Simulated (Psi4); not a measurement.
**[B2H7]− at HF/CBS (density fitting, extrapolation scf/cc-pv[tq]z)**

What is the vertical singlet–triplet gap of [B2H7]− at HF/CBS (density fitting, extrapolation scf/cc-pv[tq]z)? 

The results are computed with Psi4 1.11.

## 1. The system as given

[B2H7]−: 9 atoms, total charge -1, spin state singlet. The coordinates come from a GFN2-xTB relaxation.

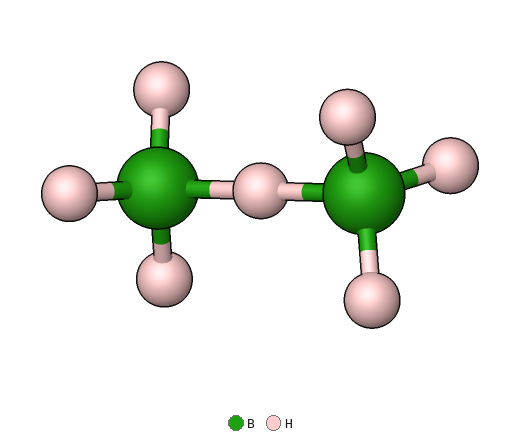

Viewed from a chosen angle; boron green, hydrogen pink.

## 2. A single-point energy at HF/CBS (density fitting, extrapolation scf/cc-pv[tq]z)

Input file job.inp:

```
memory 1600 MB

molecule geom {
  -1 1
  B      1.88779860     0.81719317    -1.40788376
  H     -0.00266451     0.00578256     0.00209760
  B     -1.88581439    -0.81617271     1.40652315
  H      1.31133765     2.90076740    -2.09007489
  H      3.71745034     0.81288459    -0.06884272
  H      2.06180459    -0.64762804    -3.12978330
  H     -3.59592205    -1.24315633    -0.02099486
  H     -2.36257340     0.85608373     2.86301067
  H     -1.13139793    -2.68575436     2.44596701
  units bohr
}

set {
  scf_type    df
  freeze_core true
}

energy('scf/cc-pv[tq]z')
print_variables()
```

Started as:

```console
psi4 job.inp job.out -n 1
```

job.out:

```text
[...]
  Running in c1 symmetry.
[...]
  Nuclear repulsion =   31.711539737989945
[...]
  Multiplicity = 1
[...]
  Nalpha       = 9
  Nbeta        = 9
[...]
    Number of basis functions: 320
[...]
   @DF-RHF iter   1:   -53.34531299079666   -9.68335e-01   9.71844e-04 DIIS/ADIIS
[...]
   @DF-RHF iter   6:   -53.42207838198730   -2.96942e-07   4.53594e-07 DIIS
[...]
    Orbital Energies [Eh]
    ---------------------
    Doubly Occupied:
       1A     -7.367893     2A     -7.367466     3A     -0.563832
       4A     -0.474130     5A     -0.272520     6A     -0.272460
       7A     -0.272325     8A     -0.252711     9A     -0.252639
[...]
  @DF-RHF Final Energy:   -53.42207838198730
   => Energetics <=
    Nuclear Repulsion Energy =             31.7115397379899449
    One-Electron Energy =                -136.0752741841893112
    Two-Electron Energy =                  50.9416560642120686
    Total Energy =                        -53.4220783819873049
[...]
 Multipole Moments:
 ------------------------------------------------------------------------------------
     Multipole            Electronic (a.u.)      Nuclear  (a.u.)        Total (a.u.)
 ------------------------------------------------------------------------------------
 L = 1.  Multiply by 2.5417464519 to convert [e a0] to [Debye]
 Dipole X            :          0.0092097           -0.0036593            0.0055503
 Dipole Y            :          0.0050459           -0.0018859            0.0031599
 Dipole Z            :         -0.0066719            0.0025224           -0.0041495
 Magnitude           :                                                    0.0076164
[...]
```

Run time: 7.5 s. Hardware: 1 thread of Intel Xeon Platinum 8488C (Sapphire Rapids), shared host; peak memory 0.81 GiB.

## 3. The triplet at the same level

Input file b2h7.xyz:

```xyz
9
B2H7
B      0.998980     0.432440    -0.745020
H     -0.001410     0.003060     0.001110
B     -0.997930    -0.431900     0.744300
H      0.693930     1.535020    -1.106020
H      1.967190     0.430160    -0.036430
H      1.091060    -0.342710    -1.656210
H     -1.902880    -0.657850    -0.011110
H     -1.250220     0.453020     1.515040
H     -0.598710    -1.421240     1.294350
```

Input file calc.py:

```python
import psi4

psi4.set_memory(1600000000)
psi4.set_num_threads(1)
psi4.core.set_output_file('run.log', False)

with open('b2h7.xyz') as f:
    atoms = ''.join(f.readlines()[2:])
geom = psi4.geometry('-1 3\n' + atoms + '')

psi4.set_options({
    'reference': 'uhf',
    'scf_type': 'df',
    'freeze_core': True,
})

energy_value, wavefunction = psi4.energy("scf/cc-pv[tq]z", molecule=geom, return_wfn=True)
print('E =', round(energy_value, 9))
```

Started as:

```console
python calc.py
```

run.log:

```text
[...]
  Running in c1 symmetry.
[...]
  Nuclear repulsion =   31.711539736682294
[...]
  Multiplicity = 3
[...]
  Nalpha       = 10
  Nbeta        = 8
[...]
    Number of basis functions: 320
[...]
   @DF-UHF iter   1:   -52.99372247141535   -6.16745e-01   1.20682e-03 DIIS/ADIIS
[...]
   @DF-UHF iter  34:   -53.11467416444222   -1.18369e-07   4.04390e-07 DIIS
[...]
   @S^2 Observed:                2.037899646E+00
[...]
    Orbital Energies [Eh]
    ---------------------
    Alpha Occupied:
       1A     -7.353427     2A     -7.353348     3A     -0.603269
       4A     -0.531661     5A     -0.333259     6A     -0.322766
       7A     -0.308917     8A     -0.284633     9A     -0.272517
      10A      0.045500
    Alpha Virtual:
      11A      0.321353    12A      0.360125    13A      0.372626
      14A      0.373235    15A      0.388542    16A      0.390535
      17A      0.394071    18A      0.434253    19A      0.441293
      20A      0.451156    21A      0.455084    22A      0.467823
      23A      0.605316    24A      0.640363    25A      0.650955
[...]
  @DF-UHF Final Energy:   -53.11467416444222
   => Energetics <=
    Nuclear Repulsion Energy =             31.7115397366822940
    One-Electron Energy =                -135.8203820896724494
    Two-Electron Energy =                  50.9941681885479312
    Total Energy =                        -53.1146741644422207
  UHF NO Occupations:
  HONO-2 :    8  A 1.9910372
  HONO-1 :    9  A 1.0000000
[...]
 Multipole Moments:
 ------------------------------------------------------------------------------------
     Multipole            Electronic (a.u.)      Nuclear  (a.u.)        Total (a.u.)
 ------------------------------------------------------------------------------------
 L = 1.  Multiply by 2.5417464519 to convert [e a0] to [Debye]
 Dipole X            :          0.0696203           -0.0036593            0.0659610
 Dipole Y            :          0.0883160           -0.0018859            0.0864300
 Dipole Z            :          0.1455408            0.0025223            0.1480632
 Magnitude           :                                                    0.1836946
[...]
```

On the terminal:

```text
E = -53.124430768
```

Run time: 22 s. Hardware: 1 thread of Intel Xeon Platinum 8488C (Sapphire Rapids), shared host; peak memory 0.82 GiB.

## 4. Results

At HF/CBS (density fitting, extrapolation scf/cc-pv[tq]z):

| quantity | value |
| --- | --- |
| singlet: total energy | -53.42733 Eh |
| triplet: total energy | -53.12443 Eh |
| triplet: ⟨S²⟩ of the reference determinant | 2.038 |
| vertical energy of the triplet above the singlet | 8.242 eV |

In words: At this shape the triplet lies 8.24 eV (795 kJ/mol) above the singlet. For an anion a state so high probably lies above electron detachment.
